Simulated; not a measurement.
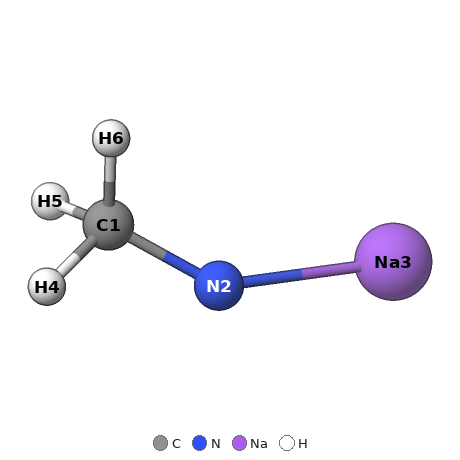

Charge −1, singlet. The geometry was computed by an optimisation with PBE0-D4/def2-TZVPD. No frequency run is at hand to confirm it as a minimum.

Q: What is the geometry at N2?

A: N2 has 2 neighbours (C1 at 1.39, Na3 at 2.14 Å); the arrangement is bent.

Q: How are the neighbours of atom 1 arranged?

A: C1 has 4 neighbours (N2 at 1.39, H4 at 1.12, H5 at 1.12, H6 at 1.12 Å); the arrangement is tetrahedral.

Time and hardware: the PBE0-D4/def2-TZVPD relaxation behind this (6 atoms in its input) took 25 s (wall time) on 2 threads of Arm Neoverse V1. The host was shared, so the time is rough. The program was a development build.
